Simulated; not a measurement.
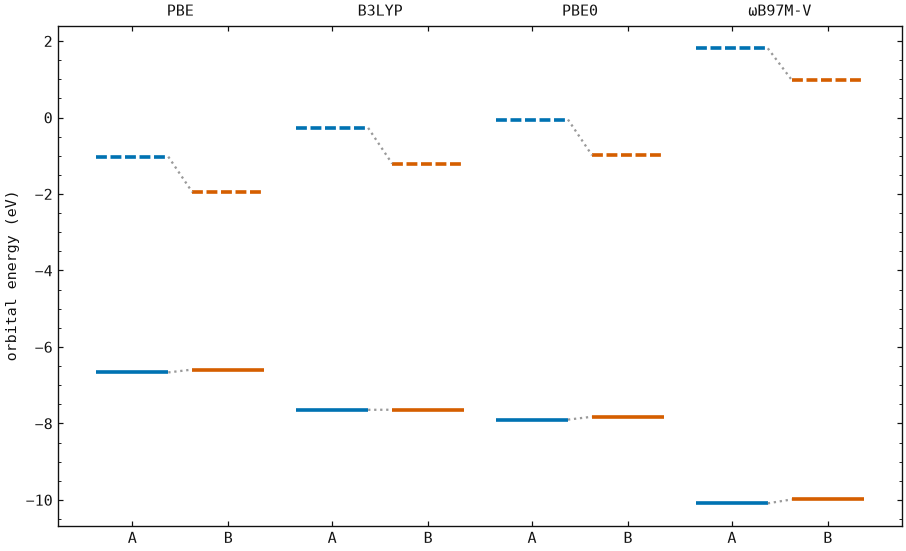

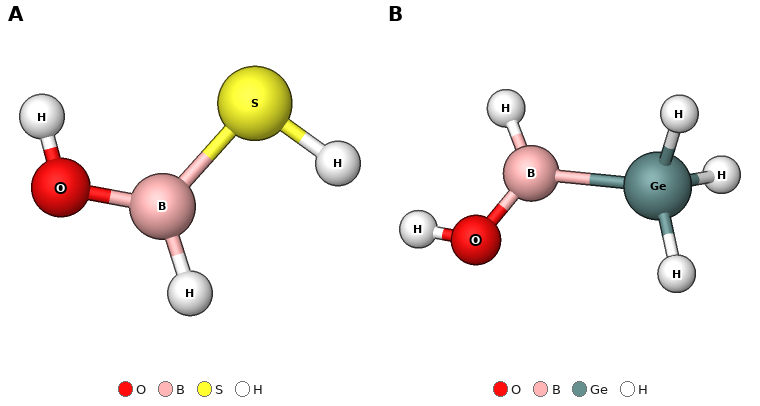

One change: A, BH₃SO (SMILES OBS), becomes B, BGeH₅O (SMILES O[BH][GeH3]). SH on B is replaced by GeH₃. HOMO (solid) and LUMO (dashed) computed in def2-TZVPP at PBE0-D4/def2-TZVP geometries, both minima by their frequencies, gas phase. Empty levels above zero depend strongly on the basis.

### What does the change do to HOMO and LUMO?

PBE: the HOMO rises by 0.07 eV, the LUMO falls by 0.93 eV, and the separation goes from 5.64 to 4.64 eV. B3LYP: the HOMO hardly moves, the LUMO falls by 0.93 eV, and the separation goes from 7.37 to 6.44 eV. PBE0: the HOMO rises by 0.08 eV, the LUMO falls by 0.93 eV, and the separation goes from 7.85 to 6.84 eV. ωB97M-V: the HOMO rises by 0.10 eV, the LUMO falls by 0.83 eV, and the separation goes from 11.90 to 10.97 eV.

### Do the functionals agree on the effect?

They agree on the direction for both levels; the HOMO shift lies between 0.00 and 0.10 eV and the LUMO shift between −0.93 and −0.83 eV, while the separations themselves differ by up to 6.3 eV between functionals.
